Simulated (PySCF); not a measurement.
**CH12OSi4: density, localisation and related maps**

Input file:

```
{"job": {"kind": "uv", "xc": "CAM-B3LYP", "basis": "def2-SVPD", "nstates": 8, "ntriplets": 3}, "charge": 0, "multiplicity": 1}
C     -1.024106     0.419538     1.646551
Si    -1.298035    -0.508132    -0.001068
Si    -1.897080     1.024296    -1.639031
Si     0.646964    -1.725407    -0.434936
Si     2.545749    -0.425921    -0.461037
O      1.845571     1.054732    -0.453712
H     -0.782708    -0.264151     2.455854
H     -1.903643     0.981875     1.946935
H     -0.200924     1.122276     1.553198
H     -2.444112    -1.411441     0.267088
H     -1.996505     0.383880    -2.955253
H     -3.187255     1.688967    -1.418674
H     -0.919859     2.106631    -1.782604
H      0.507605    -2.431574    -1.722912
H      0.849758    -2.838188     0.513776
H      3.449900    -0.513562     0.696263
H      3.436563    -0.512059    -1.627033
H      2.363357     1.854559    -0.481705
```

Run with:

```sh
OMP_NUM_THREADS=1 python probes_run.py task.json out
```

Geometry: GFN2-xTB.

Method: PySCF, CAM-B3LYP/def2-SVPD, SCF density, gas phase.

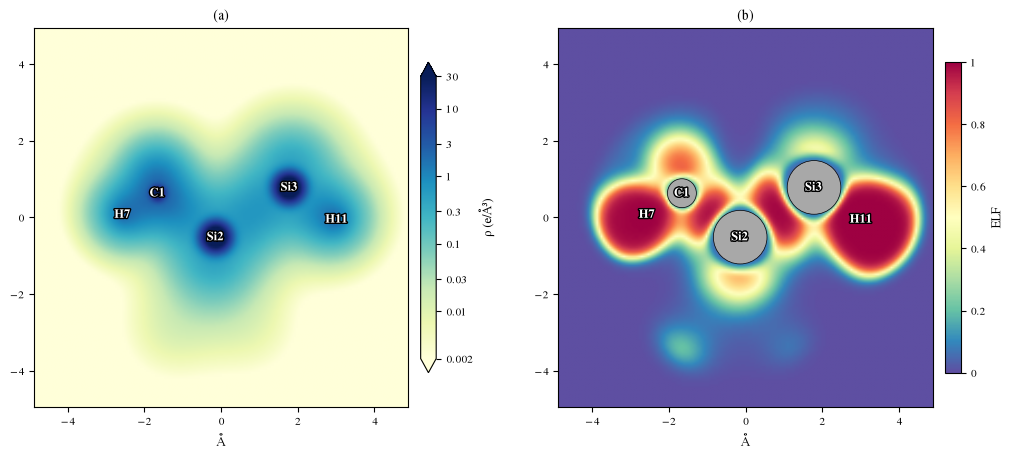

Figure 1. (a) electron density; (b) ELF on the plane of atoms Si2, Si3 and H11. Grey discs cover the atomic cores in the ELF map.

Question: What do the fields say about this system?

Answer: The plane passes through C, Si and H nuclei.
C–Si (1.91 Å): ρ is about 0.9 e/Å³ halfway; the ELF peaks at about 0.95 between the atoms; localised, covalent bonding.
Si–Si (2.32 Å): ρ at the midpoint is about 0.67 e/Å³; the ELF peaks at about 1 between the atoms: a shared electron pair.
C–H (1.09 Å): ρ at the midpoint is about 1.9 e/Å³; the ELF climbs to about 1 towards the hydrogen, as it does in any bond to H (a covalent bond by its length).
Si–H (1.47 Å): the density is about 0.78 e/Å³ at the midpoint; the ELF climbs to about 1 towards the hydrogen.

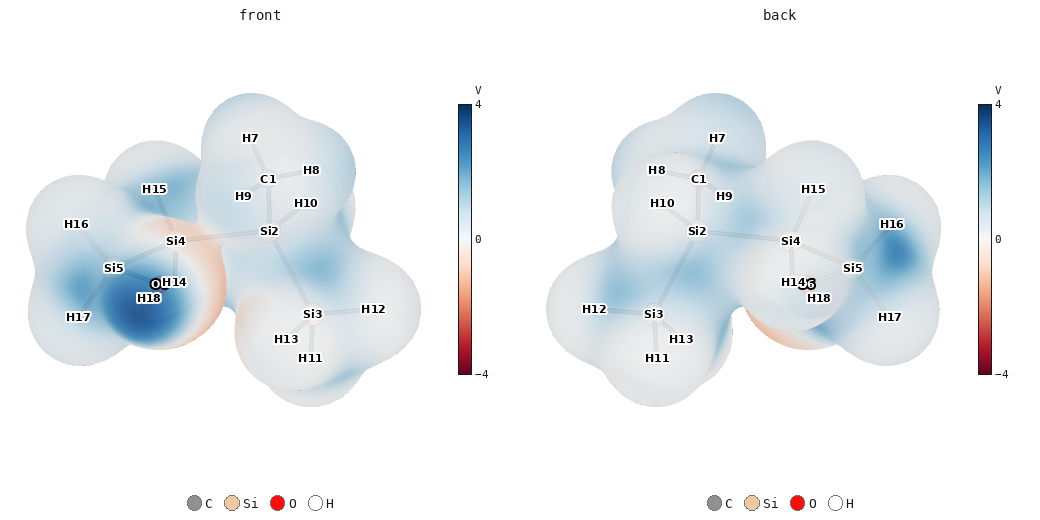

Figure 2. The molecular electrostatic potential painted on the density surface at 0.004 e/bohr³, seen from the front and from behind; the colour scale runs from red (negative) to blue (positive).

Question: Describe the electrostatic potential map.

Answer: The most negative region (about −1.0 V) lies over O6, the most positive (about +3.3 V) over H18. O6 is a likely acceptor of a hydrogen bond.

Timing: the TDDFT CAM-B3LYP/def2-SVPD run behind this (18 atoms in its input) needed 67 s of wall time on one thread of Arm Neoverse V1, with a peak memory of 1.1 GiB. The host was shared with other jobs.
